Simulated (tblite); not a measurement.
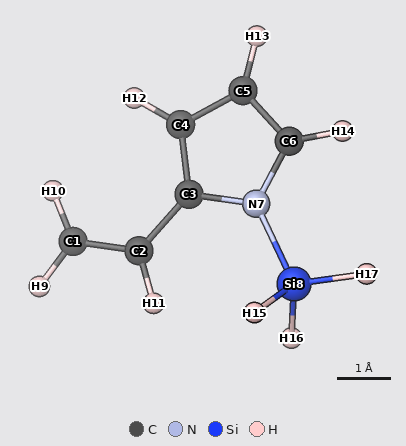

Figure 1. The starting structure (ball-and-stick view, seen at an oblique angle; atoms are numbered from 1 in the order of the input). Bond lengths as drawn: C–C 1.34 to 1.45 Å, C–H 1.08 Å, C–N 1.35 to 1.36 Å, H–Si 1.46 to 1.48 Å and N–Si 1.77 Å.

Run report: C6H9NSi, geometry relaxation (part 1 of 2)

The run: geometry relaxation of C6H9NSi. Method and program: GFN2-xTB geometry optimisation, gas phase (tblite 0.8.0).

It belongs to a series of runs on one base structure; here: constitutional isomer.

Output
```
step      E/eV     max force
  0    -600.82486    1.659
  1    -600.88362    0.754
  2    -600.90094    0.371
  3    -600.92245    0.330
  4    -600.94339    0.364
  5    -600.95763    0.332
  6    -600.96508    0.226
  7    -600.96961    0.164
  8    -600.97276    0.117
  9    -600.97489    0.107
 10    -600.97670    0.119
 11    -600.97873    0.136
 12    -600.98060    0.125
 13    -600.98183    0.087
 14    -600.98246    0.054
 15    -600.98286    0.049
 16    -600.98316    0.042
 17    -600.98341    0.038
 18    -600.98365    0.045
 19    -600.98392    0.041
 20    -600.98416    0.045
 21    -600.98436    0.040
 22    -600.98452    0.034
 23    -600.98467    0.038
 24    -600.98480    0.032
 25    -600.98491    0.034
 26    -600.98502    0.029
 27    -600.98510    0.026
 28    -600.98515    0.014
 29    -600.98516    0.007
```

Trajectory as extended XYZ (Å, eV, eV/Å), 30 frames, from step=0 to step=29
```
17
Properties=species:S:1:pos:R:3:forces:R:3 step=0 energy=-600.82486
C     2.6457   -0.7151   -0.4356   -0.1810   0.1110   0.0120
C     1.5966    0.0894   -0.2427   -0.0150  -0.5860   0.0890
C     0.2442   -0.3983   -0.0616    0.8140  -0.1490  -0.3030
C    -0.2159   -1.6976   -0.0920    0.7940  -0.8380  -0.0140
C    -1.5826   -1.6740    0.1248   -1.2400   0.6370   0.1270
C    -1.9381   -0.3432    0.2511   -0.3970  -1.2400   0.0170
N    -0.8264    0.4201    0.1378   -0.3170   1.6230   0.1320
Si   -0.7807    2.1895    0.2532    0.1490   0.1010  -0.0720
H     3.6162   -0.2619   -0.5462    0.1030  -0.2960  -0.0430
H     2.5528   -1.7948   -0.4879    0.1270   0.3790   0.0020
H     1.8013    1.1500   -0.1958   -0.3710   0.0710   0.0240
H     0.3503   -2.6132   -0.2226   -0.0040   0.4330   0.0060
H    -2.2945   -2.4875    0.1782    0.3780   0.0950  -0.0500
H    -2.9429    0.0015    0.4207    0.2800   0.4210  -0.0120
H     0.1044    2.5867    1.3476    0.0180  -0.1500   0.1380
H    -0.2219    2.8266   -0.9556   -0.1570  -0.3000   0.0170
H    -2.1157    2.7339    0.5165    0.0190  -0.3110  -0.0710
17
Properties=species:S:1:pos:R:3:forces:R:3 step=1 energy=-600.88362
C     2.6432   -0.7135   -0.4354    0.2550  -0.0640  -0.0520
C     1.5964    0.0810   -0.2415    0.0600   0.1320   0.0890
C     0.2558   -0.4004   -0.0659   -0.4570  -0.2670  -0.0830
C    -0.2046   -1.7096   -0.0922   -0.3660   0.6240   0.2110
C    -1.6003   -1.6649    0.1267    0.3150  -0.2310  -0.1310
C    -1.9437   -0.3609    0.2514   -0.0710   0.4560   0.0580
N    -0.8309    0.4433    0.1397   -0.1080  -0.2430  -0.0230
Si   -0.7785    2.1909    0.2522    0.0830   0.3360   0.0210
H     3.6177   -0.2661   -0.5468    0.0530  -0.2700  -0.0320
H     2.5546   -1.7894   -0.4878    0.1080   0.2180  -0.0060
H     1.7960    1.1510   -0.1955   -0.3860  -0.1630   0.0160
H     0.3503   -2.6070   -0.2225    0.2970  -0.1440  -0.0630
H    -2.2891   -2.4861    0.1774    0.1180  -0.0890  -0.0240
H    -2.9389    0.0075    0.4205    0.1760   0.3480  -0.0010
H     0.1047    2.5845    1.3495    0.0260  -0.1230   0.1350
H    -0.2242    2.8223   -0.9554   -0.1160  -0.2390  -0.0490
H    -2.1154    2.7295    0.5155    0.0130  -0.2810  -0.0660
17
Properties=species:S:1:pos:R:3:forces:R:3 step=2 energy=-600.90094
C     2.6459   -0.7141   -0.4360    0.0410   0.0980  -0.0070
C     1.5971    0.0814   -0.2402    0.0090  -0.1010   0.0590
C     0.2519   -0.4039   -0.0675   -0.1720   0.1870  -0.0590
C    -0.2075   -1.7037   -0.0897   -0.1300  -0.0500   0.1020
C    -1.5989   -1.6664    0.1253    0.0710   0.0510  -0.0590
C    -1.9453   -0.3578    0.2521    0.0560   0.1800   0.0150
N    -0.8328    0.4435    0.1397   -0.0540  -0.1500  -0.0280
Si   -0.7772    2.1951    0.2523    0.0710   0.1770   0.0450
H     3.6185   -0.2699   -0.5472    0.1360  -0.2100  -0.0380
H     2.5562   -1.7861   -0.4879    0.0930   0.0930  -0.0120
H     1.7907    1.1492   -0.1953   -0.3480  -0.0770   0.0230
H     0.3538   -2.6079   -0.2232    0.1310   0.1150  -0.0210
H    -2.2870   -2.4870    0.1771    0.1020  -0.1110  -0.0250
H    -2.9363    0.0125    0.4205    0.0680   0.3640   0.0150
H     0.1050    2.5827    1.3514    0.0330  -0.1110   0.1390
H    -0.2259    2.8189   -0.9559   -0.0880  -0.2030  -0.0930
H    -2.1152    2.7255    0.5146   -0.0180  -0.2520  -0.0560
17
Properties=species:S:1:pos:R:3:forces:R:3 step=3 energy=-600.92245
C     2.6490   -0.7119   -0.4367   -0.0560   0.0900   0.0180
C     1.5979    0.0782   -0.2375   -0.1900  -0.1030   0.0310
C     0.2455   -0.4025   -0.0710    0.1130   0.2230  -0.0170
C    -0.2119   -1.7013   -0.0849    0.1420  -0.2880  -0.0250
C    -1.5981   -1.6654    0.1229   -0.1970   0.1380   0.0310
C    -1.9461   -0.3527    0.2532    0.0290  -0.0620  -0.0140
N    -0.8365    0.4428    0.1392    0.0970   0.1700  -0.0340
Si   -0.7740    2.2036    0.2535    0.0410  -0.1370   0.0830
H     3.6229   -0.2792   -0.5487    0.2090  -0.0930  -0.0380
H     2.5601   -1.7800   -0.4883    0.0620  -0.0600  -0.0180
H     1.7764    1.1458   -0.1944   -0.2630   0.0140   0.0290
H     0.3603   -2.6050   -0.2244   -0.0030   0.2620   0.0180
H    -2.2818   -2.4904    0.1760    0.0870  -0.0710  -0.0230
H    -2.9316    0.0270    0.4208   -0.0030   0.3290   0.0220
H     0.1062    2.5781    1.3569    0.0420  -0.0860   0.1380
H    -0.2299    2.8101   -0.9587   -0.0350  -0.1340  -0.1660
H    -2.1155    2.7150    0.5122   -0.0770  -0.1930  -0.0350
17
Properties=species:S:1:pos:R:3:forces:R:3 step=4 energy=-600.94339
C     2.6531   -0.7088   -0.4374   -0.2360   0.1710   0.0630
C     1.5943    0.0739   -0.2333   -0.0820  -0.1360  -0.0590
C     0.2394   -0.4004   -0.0757    0.2400   0.1800   0.0650
C    -0.2146   -1.6997   -0.0792    0.1750  -0.2940  -0.1240
C    -1.6011   -1.6630    0.1204   -0.2000   0.2340   0.0940
C    -1.9480   -0.3472    0.2544    0.0670  -0.1330  -0.0470
N    -0.8388    0.4473    0.1380    0.1660   0.1480  -0.0440
Si   -0.7692    2.2110    0.2565    0.0130  -0.3290   0.1000
H     3.6323   -0.2926   -0.5512    0.1960   0.0390  -0.0220
H     2.5663   -1.7733   -0.4891    0.0180  -0.2200  -0.0230
H     1.7533    1.1416   -0.1928   -0.1490   0.1170   0.0350
H     0.3691   -2.5974   -0.2257   -0.0880   0.2900   0.0460
H    -2.2733   -2.4956    0.1742    0.0050  -0.0600  -0.0130
H    -2.9253    0.0514    0.4216   -0.0570   0.2450   0.0220
H     0.1085    2.5705    1.3665    0.0390  -0.0560   0.1140
H    -0.2356    2.7964   -0.9656    0.0100  -0.0680  -0.1970
H    -2.1174    2.6980    0.5085   -0.1180  -0.1260  -0.0100
17
Properties=species:S:1:pos:R:3:forces:R:3 step=5 energy=-600.95763
C     2.6530   -0.7036   -0.4370    0.0230  -0.0720   0.0150
C     1.5916    0.0691   -0.2309   -0.1570   0.1170  -0.0730
C     0.2361   -0.3983   -0.0785    0.2560   0.0470   0.1100
C    -0.2164   -1.6985   -0.0759    0.1190  -0.1470  -0.1600
C    -1.6045   -1.6583    0.1195   -0.1660   0.1130   0.1120
C    -1.9487   -0.3424    0.2549    0.0070  -0.0300  -0.0440
N    -0.8384    0.4515    0.1361    0.1720   0.0480  -0.0360
Si   -0.7647    2.2126    0.2607   -0.0020  -0.3280   0.0540
H     3.6430   -0.3035   -0.5537    0.0220   0.0960   0.0110
H     2.5719   -1.7710   -0.4901   -0.0180  -0.1630  -0.0140
H     1.7308    1.1398   -0.1908   -0.0520   0.1250   0.0320
H     0.3761   -2.5877   -0.2262   -0.1100   0.2150   0.0530
H    -2.2663   -2.5012    0.1725   -0.0190   0.0260  -0.0050
H    -2.9202    0.0764    0.4225   -0.0070   0.1270   0.0050
H     0.1111    2.5630    1.3766    0.0190  -0.0370   0.0730
H    -0.2405    2.7832   -0.9747    0.0130  -0.0490  -0.1350
H    -2.1210    2.6810    0.5052   -0.1030  -0.0900   0.0040
17
Properties=species:S:1:pos:R:3:forces:R:3 step=6 energy=-600.96508
C     2.6548   -0.7029   -0.4369   -0.1260   0.0260   0.0380
C     1.5874    0.0697   -0.2308    0.1900  -0.0020  -0.1220
C     0.2374   -0.3972   -0.0780    0.1060  -0.1000   0.1060
C    -0.2166   -1.6984   -0.0765   -0.0600   0.0920  -0.1070
C    -1.6079   -1.6548    0.1206   -0.0100   0.0540   0.0760
C    -1.9491   -0.3385    0.2545    0.0160   0.0280  -0.0380
N    -0.8354    0.4531    0.1344    0.0960  -0.0550  -0.0120
Si   -0.7622    2.2088    0.2639   -0.0050  -0.1870  -0.0020
H     3.6487   -0.3083   -0.5548   -0.0570   0.1170   0.0240
H     2.5748   -1.7719   -0.4909   -0.0340  -0.1090  -0.0060
H     1.7171    1.1406   -0.1891    0.0110   0.1490   0.0230
H     0.3787   -2.5793   -0.2257   -0.0500   0.0490   0.0310
H    -2.2626   -2.5038    0.1714   -0.0460   0.0650   0.0030
H    -2.9171    0.0927    0.4230    0.0350   0.0600  -0.0070
H     0.1128    2.5580    1.3836   -0.0080  -0.0350   0.0300
H    -0.2432    2.7747   -0.9819   -0.0080  -0.0650  -0.0400
H    -2.1246    2.6697    0.5033   -0.0500  -0.0880   0.0060
17
Properties=species:S:1:pos:R:3:forces:R:3 step=7 energy=-600.96961
C     2.6532   -0.7021   -0.4360    0.1070  -0.1130  -0.0160
C     1.5889    0.0701   -0.2332    0.0610   0.1260  -0.0590
C     0.2403   -0.3983   -0.0756    0.0400  -0.0830   0.0570
C    -0.2177   -1.6969   -0.0790   -0.1050   0.1170  -0.0470
C    -1.6097   -1.6522    0.1227    0.0370   0.0010   0.0310
C    -1.9489   -0.3361    0.2535    0.0190   0.0700  -0.0200
N    -0.8319    0.4525    0.1333    0.0370  -0.1090   0.0100
Si   -0.7613    2.2029    0.2653   -0.0020  -0.0240  -0.0320
H     3.6503   -0.3079   -0.5548   -0.1380   0.0820   0.0310
H     2.5754   -1.7748   -0.4914   -0.0380   0.0110   0.0050
H     1.7113    1.1439   -0.1879    0.0390   0.0720   0.0070
H     0.3787   -2.5743   -0.2248   -0.0180  -0.0430   0.0130
H    -2.2621   -2.5037    0.1710   -0.0480   0.0880   0.0070
H    -2.9152    0.1011    0.4231    0.0690   0.0300  -0.0150
H     0.1134    2.5551    1.3873   -0.0330  -0.0410  -0.0050
H    -0.2445    2.7698   -0.9861   -0.0290  -0.0850   0.0310
H    -2.1273    2.6630    0.5026    0.0030  -0.1000   0.0010
17
Properties=species:S:1:pos:R:3:forces:R:3 step=8 energy=-600.97276
C     2.6538   -0.7038   -0.4357    0.0460  -0.0350  -0.0150
C     1.5905    0.0728   -0.2360    0.0840   0.0430  -0.0200
C     0.2440   -0.3997   -0.0726   -0.0260  -0.0500   0.0000
C    -0.2195   -1.6955   -0.0821   -0.0610   0.0810   0.0070
C    -1.6106   -1.6500    0.1249    0.0440  -0.0530  -0.0140
C    -1.9479   -0.3343    0.2523    0.0040   0.0900   0.0030
N    -0.8285    0.4503    0.1329    0.0050  -0.0580   0.0280
Si   -0.7611    2.1978    0.2655    0.0000   0.0730  -0.0320
H     3.6483   -0.3050   -0.5541   -0.1000   0.0570   0.0210
H     2.5746   -1.7772   -0.4916   -0.0320   0.0520   0.0100
H     1.7099    1.1478   -0.1871    0.0530   0.0220  -0.0080
H     0.3773   -2.5719   -0.2238   -0.0060  -0.0900   0.0000
H    -2.2632   -2.5017    0.1710   -0.0450   0.0920   0.0100
H    -2.9134    0.1055    0.4229    0.0850   0.0240  -0.0180
H     0.1131    2.5530    1.3890   -0.0470  -0.0460  -0.0260
H    -0.2454    2.7660   -0.9878   -0.0380  -0.0940   0.0590
H    -2.1290    2.6580    0.5025    0.0330  -0.1090  -0.0040
17
Properties=species:S:1:pos:R:3:forces:R:3 step=9 energy=-600.97489
C     2.6542   -0.7050   -0.4356    0.0270   0.0070  -0.0170
C     1.5931    0.0747   -0.2384   -0.0030   0.0140   0.0250
C     0.2467   -0.4009   -0.0707   -0.0350   0.0050  -0.0410
C    -0.2211   -1.6942   -0.0844   -0.0100   0.0020   0.0380
C    -1.6112   -1.6491    0.1263    0.0440   0.0240  -0.0380
C    -1.9472   -0.3319    0.2515    0.0470   0.0040   0.0070
N    -0.8259    0.4484    0.1332   -0.0010   0.0110   0.0350
Si   -0.7609    2.1952    0.2652    0.0010   0.0840  -0.0130
H     3.6455   -0.3019   -0.5533   -0.0380   0.0410   0.0080
H     2.5735   -1.7781   -0.4915   -0.0240   0.0580   0.0110
H     1.7099    1.1511   -0.1867    0.0620  -0.0280  -0.0200
H     0.3760   -2.5713   -0.2230   -0.0140  -0.0930  -0.0060
H    -2.2648   -2.4985    0.1712   -0.0630   0.0570   0.0120
H    -2.9106    0.1093    0.4225    0.0520   0.0390  -0.0110
H     0.1119    2.5506    1.3897   -0.0470  -0.0420  -0.0290
H    -0.2467    2.7615   -0.9882   -0.0300  -0.0800   0.0440
H    -2.1296    2.6523    0.5023    0.0300  -0.1030  -0.0030
17
Properties=species:S:1:pos:R:3:forces:R:3 step=10 energy=-600.97670
C     2.6550   -0.7057   -0.4358   -0.0330   0.0660  -0.0080
C     1.5950    0.0763   -0.2398   -0.0500  -0.0360   0.0470
C     0.2484   -0.4017   -0.0699   -0.0190   0.0540  -0.0590
C    -0.2226   -1.6933   -0.0854    0.0800  -0.0790   0.0400
C    -1.6111   -1.6471    0.1268   -0.0080  -0.0150  -0.0450
C    -1.9455   -0.3301    0.2509    0.0250   0.0210   0.0220
N    -0.8236    0.4476    0.1339    0.0130   0.0600   0.0290
Si   -0.7605    2.1944    0.2650   -0.0020   0.0400   0.0110
H     3.6431   -0.2990   -0.5526    0.0290   0.0350  -0.0040
H     2.5723   -1.7778   -0.4913   -0.0160   0.0400   0.0090
H     1.7099    1.1533   -0.1867    0.0690  -0.0500  -0.0260
H     0.3748   -2.5719   -0.2225   -0.0390  -0.0640  -0.0050
H    -2.2670   -2.4951    0.1715   -0.0520   0.0590   0.0100
H    -2.9070    0.1148    0.4219    0.0400   0.0310  -0.0090
H     0.1102    2.5474    1.3904   -0.0330  -0.0290  -0.0170
H    -0.2486    2.7554   -0.9882   -0.0100  -0.0500   0.0040
H    -2.1298    2.6445    0.5019    0.0060  -0.0830   0.0010
17
Properties=species:S:1:pos:R:3:forces:R:3 step=11 energy=-600.97873
C     2.6554   -0.7051   -0.4362   -0.0530   0.0860  -0.0020
C     1.5962    0.0776   -0.2405   -0.0900  -0.0460   0.0570
C     0.2498   -0.4019   -0.0703   -0.0050   0.0540  -0.0540
C    -0.2228   -1.6932   -0.0858    0.0850  -0.0980   0.0400
C    -1.6113   -1.6456    0.1264   -0.0090   0.0720  -0.0390
C    -1.9435   -0.3267    0.2508    0.0530  -0.0630   0.0190
N    -0.8207    0.4476    0.1353    0.0220   0.0780   0.0140
Si   -0.7599    2.1942    0.2650   -0.0040  -0.0220   0.0310
H     3.6411   -0.2953   -0.5518    0.0770   0.0260  -0.0130
H     2.5709   -1.7764   -0.4910   -0.0040   0.0230   0.0050
H     1.7106    1.1547   -0.1870    0.0670  -0.0600  -0.0270
H     0.3730   -2.5738   -0.2220   -0.0470  -0.0450  -0.0060
H    -2.2703   -2.4899    0.1720   -0.0600   0.0270   0.0080
H    -2.9017    0.1223    0.4211   -0.0050   0.0320   0.0000
H     0.1077    2.5428    1.3912   -0.0080  -0.0050   0.0090
H    -0.2512    2.7471   -0.9885    0.0160  -0.0080  -0.0490
H    -2.1302    2.6334    0.5014   -0.0360  -0.0510   0.0090
17
Properties=species:S:1:pos:R:3:forces:R:3 step=12 energy=-600.98060
C     2.6554   -0.7032   -0.4368   -0.0470   0.0820   0.0040
C     1.5960    0.0784   -0.2401   -0.0670  -0.0470   0.0420
C     0.2505   -0.4018   -0.0716    0.0170   0.0330  -0.0280
C    -0.2224   -1.6937   -0.0851    0.0830  -0.0910   0.0200
C    -1.6110   -1.6428    0.1252   -0.0400   0.0140  -0.0210
C    -1.9405   -0.3243    0.2511    0.0070  -0.0130   0.0260
N    -0.8176    0.4487    0.1369    0.0230   0.0440  -0.0070
Si   -0.7594    2.1941    0.2655   -0.0060  -0.0620   0.0300
H     3.6402   -0.2913   -0.5514    0.0820   0.0140  -0.0150
H     2.5694   -1.7742   -0.4905    0.0100   0.0130   0.0010
H     1.7123    1.1549   -0.1879    0.0530  -0.0420  -0.0210
H     0.3707   -2.5769   -0.2217   -0.0530  -0.0150  -0.0040
H    -2.2747   -2.4844    0.1726   -0.0320   0.0380   0.0010
H    -2.8965    0.1305    0.4203   -0.0100   0.0050   0.0020
H     0.1052    2.5382    1.3923    0.0190   0.0200   0.0380
H    -0.2535    2.7386   -0.9897    0.0340   0.0280  -0.0830
H    -2.1312    2.6213    0.5010   -0.0720  -0.0190   0.0160
17
Properties=species:S:1:pos:R:3:forces:R:3 step=13 energy=-600.98183
C     2.6551   -0.7008   -0.4372    0.0000   0.0360   0.0030
C     1.5949    0.0784   -0.2390   -0.0170  -0.0150   0.0180
C     0.2507   -0.4017   -0.0730    0.0130  -0.0200   0.0030
C    -0.2210   -1.6949   -0.0841    0.0060  -0.0310   0.0080
C    -1.6109   -1.6414    0.1238   -0.0160   0.0330  -0.0010
C    -1.9385   -0.3224    0.2518    0.0040  -0.0280   0.0160
N    -0.8154    0.4495    0.1379    0.0100  -0.0050  -0.0200
Si   -0.7592    2.1935    0.2662   -0.0040  -0.0460   0.0100
H     3.6407   -0.2883   -0.5513    0.0490   0.0010  -0.0120
H     2.5686   -1.7722   -0.4902    0.0230   0.0200  -0.0030
H     1.7150    1.1541   -0.1890    0.0290  -0.0170  -0.0110
H     0.3683   -2.5800   -0.2216   -0.0350  -0.0130  -0.0050
H    -2.2784   -2.4797    0.1730   -0.0240   0.0230  -0.0040
H    -2.8930    0.1354    0.4197   -0.0230  -0.0040   0.0050
H     0.1037    2.5357    1.3935    0.0300   0.0330   0.0490
H    -0.2544    2.7336   -0.9917    0.0320   0.0360  -0.0730
H    -2.1331    2.6131    0.5012   -0.0760  -0.0040   0.0170
17
Properties=species:S:1:pos:R:3:forces:R:3 step=14 energy=-600.98246
C     2.6551   -0.6992   -0.4374    0.0320   0.0050   0.0010
C     1.5941    0.0783   -0.2381    0.0250   0.0010   0.0000
C     0.2508   -0.4021   -0.0737    0.0100  -0.0390   0.0190
C    -0.2203   -1.6959   -0.0834   -0.0300   0.0010  -0.0010
C    -1.6109   -1.6403    0.1230   -0.0130  -0.0080   0.0100
C    -1.9375   -0.3221    0.2525   -0.0180   0.0110   0.0110
N    -0.8144    0.4497    0.1381    0.0000  -0.0300  -0.0200
Si   -0.7593    2.1927    0.2666   -0.0010  -0.0070  -0.0080
H     3.6417   -0.2868   -0.5514    0.0190  -0.0060  -0.0080
H     2.5686   -1.7707   -0.4900    0.0290   0.0220  -0.0040
H     1.7173    1.1532   -0.1897    0.0080   0.0030  -0.0030
H     0.3664   -2.5822   -0.2218   -0.0240  -0.0130  -0.0040
H    -2.2807   -2.4770    0.1732   -0.0130   0.0220  -0.0070
H    -2.8921    0.1368    0.4195   -0.0140  -0.0130   0.0050
H     0.1036    2.5354    1.3946    0.0220   0.0320   0.0370
H    -0.2540    2.7325   -0.9936    0.0180   0.0260  -0.0380
H    -2.1352    2.6098    0.5016   -0.0520  -0.0070   0.0120
17
Properties=species:S:1:pos:R:3:forces:R:3 step=15 energy=-600.98286
C     2.6556   -0.6981   -0.4375    0.0470  -0.0130   0.0000
C     1.5941    0.0781   -0.2375    0.0400   0.0090  -0.0080
C     0.2512   -0.4029   -0.0737    0.0030  -0.0380   0.0220
C    -0.2203   -1.6968   -0.0830   -0.0460   0.0170  -0.0040
C    -1.6112   -1.6400    0.1228   -0.0050  -0.0090   0.0150
C    -1.9373   -0.3219    0.2531   -0.0140   0.0130   0.0020
N    -0.8138    0.4492    0.1377   -0.0030  -0.0270  -0.0140
Si   -0.7595    2.1920    0.2666    0.0010   0.0250  -0.0140
H     3.6426   -0.2860   -0.5517    0.0060  -0.0060  -0.0070
H     2.5691   -1.7696   -0.4900    0.0320   0.0170  -0.0050
H     1.7192    1.1528   -0.1903   -0.0070   0.0110   0.0020
H     0.3648   -2.5837   -0.2219   -0.0150  -0.0180  -0.0040
H    -2.2824   -2.4751    0.1732   -0.0150   0.0080  -0.0070
H    -2.8921    0.1368    0.4195   -0.0120  -0.0110   0.0050
H     0.1039    2.5361    1.3958    0.0050   0.0250   0.0140
H    -0.2534    2.7327   -0.9953    0.0030   0.0120  -0.0030
H    -2.1374    2.6083    0.5022   -0.0190  -0.0150   0.0060
```

Time and hardware: the GFN2-xTB geometry optimisation behind this (17 atoms in its input) took 0.18 s (wall time) on one thread of Arm Neoverse V2, with a peak memory of 0.18 GiB. The host was shared, so the time is rough.
